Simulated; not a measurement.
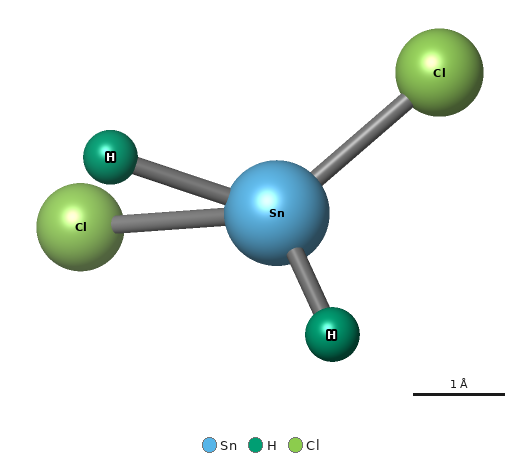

The input geometry (ball-and-stick view, seen at a tilt). Sticks mark near contacts. Bond lengths as drawn: Cl–Sn 2.41 to 2.61 Å and H–Sn 1.74 to 1.94 Å.

## Run report: SnH2Cl2, geometry relaxation

System: SnH2Cl2.
Method: RKS PBE/def2-SVP.

The input holds or restrains some coordinates. It belongs to a series of runs on one base structure; here: pulled along the bonds that form and break, towards end B.

**Input**
```yaml
crystal:
  periodic: [false, false, false]
  atoms:
    - { symbol: Sn, position_ang: [0.0, 0.0, 0.0] }
    - { symbol: H, position_ang: [0.923, 0.0, 1.7063] }
    - { symbol: Cl, position_ang: [2.5085, 0.0, 0.7209] }
    - { symbol: H, position_ang: [-0.8195, 1.4198, -0.5794] }
    - { symbol: Cl, position_ang: [-1.1351, -1.9666, -0.8025] }
basis:
  gaussian: { orbitals: def2-SVP }
hamiltonian:
  xc: pbe
relax:
  f_tol: 0.15
  max_steps: 25
  restrain:
    - { distance: [1, 2], at: 1.37, k: 30.0 }
    - { distance: [0, 1], at: 2.94, k: 30.0 }
    - { distance: [0, 2], at: 3.61, k: 30.0 }
output:
  orbitals: {}
```

Launched with:
```bash
dft run input.yaml --threads 1 --pin off --max-ram 2048MiB --backend cpu --events-out ev --progress --plain --runs-dir out
```

**Output**
```
The last accepted step is kept in [file] (removed where the run ends without a failure and the disk answers)
Engine: dft, aarch64-unknown-linux-gnu
Functional definition: PBE
  parameter kappa = 0.804
  parameter beta = 0.06672455060314922
  exchange = pbe_x(kappa = kappa, mu = beta*pi^2/3)
  correlation = pbe_c(beta = beta)
797 factors; their error is unknown
mean field evaluation 1: about -30889.0929 eV, gradient 2.1e1 eV
mean field evaluation 2: about -30878.8358 eV, gradient 5.9e1 eV
mean field evaluation 4: about -30890.3676 eV, gradient 5.8e0 eV
mean field evaluation 8: about -30890.5020 eV, gradient 1.3e-1 eV
mean field evaluation 16: about -30890.4729 eV, gradient 2.7e-5 eV
mean field -30890.47288040 eV, -1135.2039400403 hartree, gradient 2.7e-5 eV, S^2 0.000000; 1 other end points of the search recorded, 0 dependent functions left out
the calculation of the forces begins
reference -30890.47291502 eV, -1135.2039413126 hartree; 29, 29 occupied and 43, 43 virtual orbitals, 797 factors
relax step   1: F+E_penalty+E_count = -30890.47288040 eV  Δ(F+E_penalty+E_count) = +0.000e0 eV  max|allowed force component| = 2.876e0 eV/Å  E_restraint = 33.70234158 eV  max|allowed force component, restraints' pulls added| = 4.329e1 eV/Å  Δτ_max = 0.0000 Å  (38 SCF iters, accepted)
  distance H 1 - Cl 2 = 1.8668 Å
  distance Sn 0 - H 1 = 1.9399 Å
  distance Sn 0 - Cl 2 = 2.6100 Å
these checks for a lower state are left out or cut short: starts, cluster_reference, orbital_swaps, neighbouring_geometries, increment
797 factors; their error is unknown
mean field -30889.80353336 eV, -1135.1793419901 hartree, gradient 9.0e-6 eV, S^2 0.000000; 0 other end points of the search recorded, 0 dependent functions left out
the calculation of the forces begins
reference -30889.80356756 eV, -1135.1793432469 hartree; 29, 29 occupied and 43, 43 virtual orbitals, 797 factors
relax step   2: F+E_penalty+E_count = -30889.80353336 eV  Δ(F+E_penalty+E_count) = +6.693e-1 eV  max|allowed force component| = 4.219e0 eV/Å  E_restraint = 19.06891826 eV  max|allowed force component, restraints' pulls added| = 3.118e1 eV/Å  Δτ_max = 0.1950 Å  (36 SCF iters, accepted)
  distance H 1 - Cl 2 = 1.8201 Å
  distance Sn 0 - H 1 = 2.2203 Å
  distance Sn 0 - Cl 2 = 2.8680 Å
these checks for a lower state are left out or cut short: starts, cluster_reference, orbital_swaps, neighbouring_geometries, increment
797 factors; their error is unknown
mean field evaluation 32: about -30889.3802 eV, gradient 6.0e-2 eV
mean field -30889.34992843 eV, -1135.1626723165 hartree, gradient 9.6e-6 eV, S^2 0.000000; 0 other end points of the search recorded, 0 dependent functions left out
the calculation of the forces begins
reference -30889.34996222 eV, -1135.1626735580 hartree; 29, 29 occupied and 43, 43 virtual orbitals, 797 factors
relax step   3: F+E_penalty+E_count = -30889.34992843 eV  Δ(F+E_penalty+E_count) = +4.536e-1 eV  max|allowed force component| = 4.482e0 eV/Å  E_restraint = 7.74654699 eV  max|allowed force component, restraints' pulls added| = 1.856e1 eV/Å  Δτ_max = 0.1949 Å  (34 SCF iters, accepted)
  distance H 1 - Cl 2 = 1.6853 Å
  distance Sn 0 - H 1 = 2.5048 Å
  distance Sn 0 - Cl 2 = 3.1329 Å
these checks for a lower state are left out or cut short: starts, cluster_reference, orbital_swaps, neighbouring_geometries, increment
797 factors; their error is unknown
mean field -30889.77751312 eV, -1135.1783857640 hartree, gradient 8.5e-5 eV, S^2 0.000000; 0 other end points of the search recorded, 0 dependent functions left out
the calculation of the forces begins
reference -30889.77754670 eV, -1135.1783869979 hartree; 29, 29 occupied and 43, 43 virtual orbitals, 797 factors
relax step   4: F+E_penalty+E_count = -30889.77751312 eV  Δ(F+E_penalty+E_count) = -4.276e-1 eV  max|allowed force component| = 4.156e0 eV/Å  E_restraint = 1.29699113 eV  max|allowed force component, restraints' pulls added| = 8.188e0 eV/Å  Δτ_max = 0.1949 Å  (30 SCF iters, accepted)
  distance H 1 - Cl 2 = 1.4789 Å
  distance Sn 0 - H 1 = 2.7802 Å
  distance Sn 0 - Cl 2 = 3.3885 Å
these checks for a lower state are left out or cut short: starts, cluster_reference, orbital_swaps, neighbouring_geometries, increment
797 factors; their error is unknown
mean field -30891.03792554 eV, -1135.2247050662 hartree, gradient 7.2e-5 eV, S^2 0.000000; 0 other end points of the search recorded, 0 dependent functions left out
the calculation of the forces begins
reference -30891.03795975 eV, -1135.2247063233 hartree; 29, 29 occupied and 43, 43 virtual orbitals, 797 factors
relax step   5: F+E_penalty+E_count = -30891.03792554 eV  Δ(F+E_penalty+E_count) = -1.260e0 eV  max|allowed force component| = 2.438e0 eV/Å  E_restraint = 0.04049288 eV  max|allowed force component, restraints' pulls added| = 1.998e0 eV/Å  Δτ_max = 0.1941 Å  (29 SCF iters, accepted)
  distance H 1 - Cl 2 = 1.3331 Å
  distance Sn 0 - H 1 = 2.9387 Å
  distance Sn 0 - Cl 2 = 3.5735 Å
these checks for a lower state are left out or cut short: starts, cluster_reference, orbital_swaps, neighbouring_geometries, increment
797 factors; their error is unknown
mean field -30891.56947689 eV, -1135.2442392177 hartree, gradient 8.8e-5 eV, S^2 0.000000; 0 other end points of the search recorded, 0 dependent functions left out
the calculation of the forces begins
reference -30891.56951104 eV, -1135.2442404727 hartree; 29, 29 occupied and 43, 43 virtual orbitals, 797 factors
relax step   6: F+E_penalty+E_count = -30891.56947689 eV  Δ(F+E_penalty+E_count) = -5.316e-1 eV  max|allowed force component| = 1.044e0 eV/Å  E_restraint = 0.00557046 eV  max|allowed force component, restraints' pulls added| = 7.224e-1 eV/Å  Δτ_max = 0.1945 Å  (29 SCF iters, accepted)
  distance H 1 - Cl 2 = 1.3518 Å
  distance Sn 0 - H 1 = 2.9335 Å
  distance Sn 0 - Cl 2 = 3.6100 Å
these checks for a lower state are left out or cut short: starts, cluster_reference, orbital_swaps, neighbouring_geometries, increment
797 factors; their error is unknown
mean field -30891.77784228 eV, -1135.2518965046 hartree, gradient 1.1e-5 eV, S^2 0.000000; 0 other end points of the search recorded, 0 dependent functions left out
the calculation of the forces begins
reference -30891.77787631 eV, -1135.2518977553 hartree; 29, 29 occupied and 43, 43 virtual orbitals, 797 factors
relax step   7: F+E_penalty+E_count = -30891.77784228 eV  Δ(F+E_penalty+E_count) = -2.084e-1 eV  max|allowed force component| = 9.898e-1 eV/Å  E_restraint = 0.00817344 eV  max|allowed force component, restraints' pulls added| = 5.788e-1 eV/Å  Δτ_max = 0.2000 Å  (31 SCF iters, accepted)
  distance H 1 - Cl 2 = 1.3473 Å
  distance Sn 0 - H 1 = 2.9394 Å
  distance Sn 0 - Cl 2 = 3.6154 Å
these checks for a lower state are left out or cut short: starts, cluster_reference, orbital_swaps, neighbouring_geometries, increment
797 factors; their error is unknown
mean field evaluation 64: about -30891.6976 eV, gradient 6.2e0 eV
mean field -30891.83203292 eV, -1135.2538879738 hartree, gradient 1.2e-5 eV, S^2 0.000000; 0 other end points of the search recorded, 0 dependent functions left out
the calculation of the forces begins
reference -30891.83206687 eV, -1135.2538892216 hartree; 29, 29 occupied and 43, 43 virtual orbitals, 797 factors
relax step   8: F+E_penalty+E_count = -30891.83203292 eV  Δ(F+E_penalty+E_count) = -5.419e-2 eV  max|allowed force component| = 8.488e-1 eV/Å  E_restraint = 0.01482467 eV  max|allowed force component, restraints' pulls added| = 7.944e-2 eV/Å  Δτ_max = 0.1399 Å  (30 SCF iters, accepted)
  distance H 1 - Cl 2 = 1.3388 Å
  distance Sn 0 - H 1 = 2.9399 Å
  distance Sn 0 - Cl 2 = 3.6063 Å
```

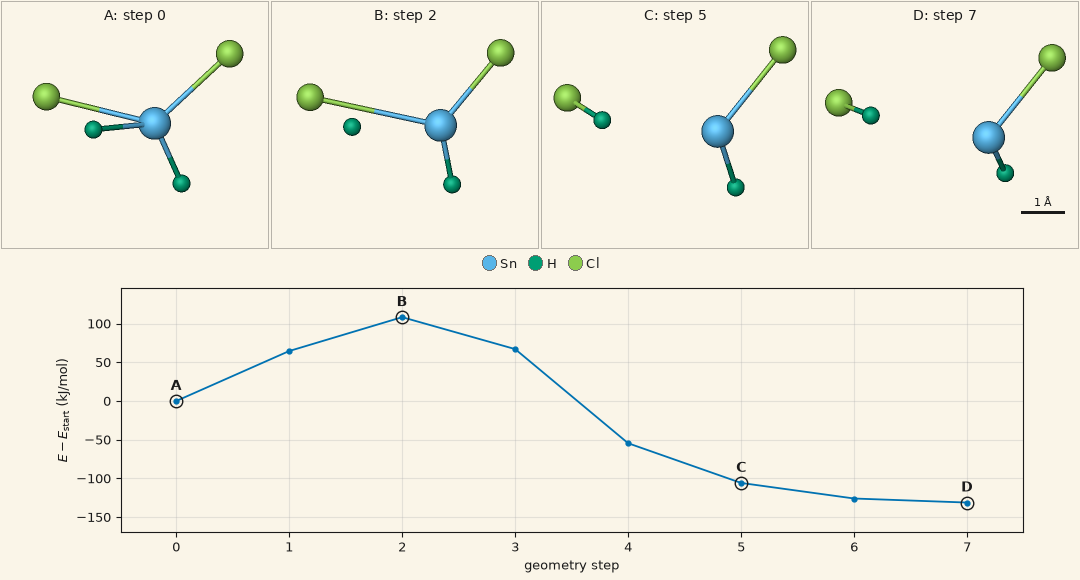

Frames of the restrained relaxation (ball-and-stick view, seen at a tilt) above the curves, on which the letters mark them (the first geometry is step 0 here and step 1 in the log).

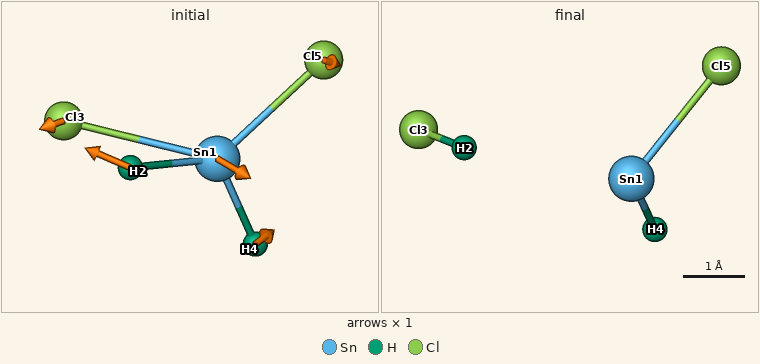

Before (left) and after (right) the restrained relaxation, at one scale (ball-and-stick view, seen at a tilt). The orange arrows give the displacements, at true length. After 7 geometry steps the energy has fallen by 131.1 kJ/mol. Largest force component: 2.9 eV/Å at the start, 0.85 eV/Å at the end. The largest move after the best rigid fit is that of H2, 0.83 Å. Largest moves by element: H 0.83 Å, Sn 0.77 Å, Cl 0.49 Å. Among the contacts that change: Sn1–H2 1.940 → 2.940 Å, Sn1–Cl3 2.610 → 3.606 Å, H2–Cl3 1.867 → 1.339 Å, Sn1–H4 1.739 → 1.810 Å. New bonds form: H2–Cl3 (1.87 → 1.34 Å). Bonds break: Sn1–Cl3 (2.61 → 3.61 Å), Sn1–H2 (1.94 → 2.94 Å). Among the angles that change: H4–Sn1–Cl5 109.5° → 94.7°. (Atoms are counted from 1 in the order of the input.)

```
797 factors; their error is unknown
mean field -30891.83203292 eV, -1135.2538879738 hartree, gradient 1.2e-5 eV, S^2 0.000000; 1 other end points of the search recorded, 0 dependent functions left out
the calculation of the forces begins
reference -30891.83206687 eV, -1135.2538892216 hartree; 29, 29 occupied and 43, 43 virtual orbitals, 797 factors
Total energy: -30891.83206687 eV, -1135.2538892216 hartree
Atom 0 at    -0.723576     0.025222     0.241324 Å, force     0.029585     0.040264    -0.013498 eV/Å
Atom 1 at     1.705143    -0.129421     1.890690 Å, force     0.758070     0.185543    -0.500021 eV/Å
Atom 2 at     2.769190     0.155356     1.129749 Å, force    -0.848797    -0.196088     0.469739 eV/Å
Atom 3 at    -0.935684     1.254827    -1.070125 Å, force     0.035367    -0.041278     0.036581 eV/Å
Atom 4 at    -1.338173    -1.852785    -1.146338 Å, force     0.025775     0.011560     0.007200 eV/Å
Dipole moment:     0.033585     0.289425     0.516721 e Å
```

**Trajectory as extended XYZ (Å, eV, eV/Å), 8 frames, from step=1 to step=8**
```
5
Properties=species:S:1:pos:R:3:forces:R:3 step=1 energy=-30890.47288
Sn    0.0000    0.0000    0.0000   -0.1881  -0.3319   2.8761
H     0.9230    0.0000    1.7063   -1.4736  -0.1731  -0.8518
Cl    2.5085    0.0000    0.7209    1.0786   0.0954  -0.9373
H    -0.8195    1.4198   -0.5794    0.2444   0.2095  -0.7814
Cl   -1.1351   -1.9666   -0.8025    0.3388   0.2002  -0.3056
5
Properties=species:S:1:pos:R:3:forces:R:3 step=2 energy=-30889.80353
Sn   -0.1598   -0.0012   -0.1117    1.5244  -0.5439   4.2189
H     1.0293   -0.0009    1.7633   -0.0231  -0.1366  -1.8281
Cl    2.5643    0.0005    0.7852   -0.1932   0.1258   0.2351
H    -0.8206    1.4241   -0.5853   -0.7131   1.6340  -1.5723
Cl   -1.1362   -1.9694   -0.8062   -0.5950  -1.0794  -1.0535
5
Properties=species:S:1:pos:R:3:forces:R:3 step=3 energy=-30889.34993
Sn   -0.3297   -0.0065   -0.2072    2.7380  -0.2735   4.4823
H     1.1824   -0.0016    1.7897    1.6800  -0.1003  -2.1842
Cl    2.6058    0.0019    0.8874   -1.3362   0.1112   1.4714
H    -0.8332    1.4474   -0.6040   -1.5292   2.8256  -2.0662
Cl   -1.1483   -1.9880   -0.8206   -1.5525  -2.5631  -1.7033
5
Properties=species:S:1:pos:R:3:forces:R:3 step=4 energy=-30889.77751
Sn   -0.4899   -0.0087   -0.2686    3.0169   0.0036   4.1556
H     1.3773   -0.0016    1.7913    2.1741  -0.0663  -1.7795
Cl    2.6421    0.0042    1.0248   -1.8091   0.0716   1.6000
H    -0.8677    1.5025   -0.6451   -1.6549   2.8319  -2.1254
Cl   -1.1849   -2.0432   -0.8570   -1.7270  -2.8407  -1.8507
5
Properties=species:S:1:pos:R:3:forces:R:3 step=5 energy=-30891.03793
Sn   -0.5787   -0.0020   -0.1896    1.3729  -0.1600   2.4378
H     1.5697   -0.0080    1.8156    0.6327  -0.0450  -0.4786
Cl    2.7302    0.0079    1.1598   -0.4997   0.0415   0.4221
H    -0.9711    1.5783   -0.7807   -0.8193   0.7467  -1.3736
Cl   -1.2733   -2.1230   -0.9599   -0.6867  -0.5832  -1.0077
5
Properties=species:S:1:pos:R:3:forces:R:3 step=6 energy=-30891.56948
Sn   -0.5858    0.0001   -0.0176    0.1604   0.0742   0.6499
H     1.6514   -0.0217    1.8799    1.0436  -0.0050  -0.6634
Cl    2.8151    0.0171    1.1931   -1.0132  -0.0010   0.6085
H    -1.0668    1.5292   -0.9427   -0.1249  -0.4854  -0.3492
Cl   -1.3371   -2.0714   -1.0675   -0.0658   0.4173  -0.2459
5
Properties=species:S:1:pos:R:3:forces:R:3 step=7 energy=-30891.77784
Sn   -0.6570    0.0102    0.1510   -0.0515  -0.2072   0.0814
H     1.6969   -0.0119    1.9114    0.9410   0.0117  -0.6271
Cl    2.8143    0.0419    1.1607   -0.9898  -0.0196   0.5812
H    -1.0257    1.3488   -1.0189   -0.0001  -0.1772  -0.1240
Cl   -1.3516   -1.9358   -1.1590    0.1004   0.3923   0.0884
5
Properties=species:S:1:pos:R:3:forces:R:3 step=8 energy=-30891.83203
Sn   -0.7236    0.0252    0.2413    0.0296   0.0403  -0.0135
H     1.7051   -0.1294    1.8907    0.7581   0.1855  -0.5000
Cl    2.7692    0.1554    1.1297   -0.8488  -0.1961   0.4697
H    -0.9357    1.2548   -1.0701    0.0354  -0.0413   0.0366
Cl   -1.3382   -1.8528   -1.1463    0.0258   0.0116   0.0072
```

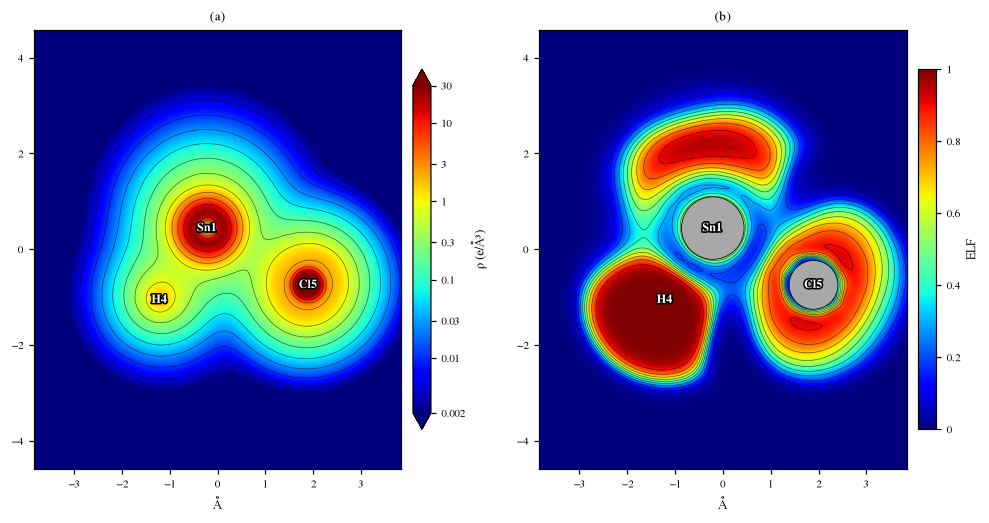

(a) total electron density; (b) ELF on the plane of atoms H4, Sn1 and Cl5. Grey discs, where drawn, cover atomic cores. The section cuts through Sn, H and Cl sites. Sn–Cl (2.41 Å): ρ at the midpoint is about 0.47 e/Å³; the ELF peaks at about 0.80 in the valence shell of Cl, 0.8 Å from its nucleus, and drops to about 0.15 between the two atoms. Sn–H (1.81 Å): ρ at the midpoint is about 0.89 e/Å³, with its minimum of 0.63 e/Å³ about 1.1 Å from Sn; the ELF climbs to about 1 towards the hydrogen, as it does in any bond to H.

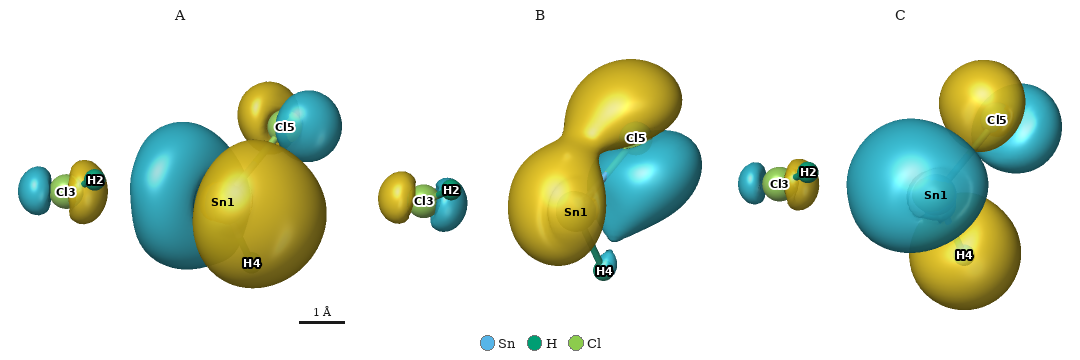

Three frontier orbitals at ±0.08 Å⁻³ᐟ² (yellow and cyan are the two phases). B is the HOMO−1 (−7.26 eV). Its weight (Hirshfeld) is mainly on Cl5 (75 %) and Sn1 (20 %). C is the HOMO (−5.91 eV). It lies mainly on Sn1 (45 %), Cl5 (25 %) and H4 (25 %). A is the LUMO (−3.62 eV). By Hirshfeld shares it lies mainly on Sn1 (80 %) and Cl5 (10 %). The HOMO–LUMO gap is 2.29 eV between the orbital energies.

**Key numbers**

| quantity | value |
| --- | --- |
| outcome | converged under the restraints of the input |
| total energy | −30891.8321 eV |
| mean-field energy | −30891.8321 eV |
| largest force (length of the vector) at the end, held atoms and coordinates included | 0.990 eV/Å |
| hardware | 1 thread of Arm Neoverse V1, 24 GiB of memory available, shared host |
| wall time | 18 s |
| peak memory | 0.12 GiB |
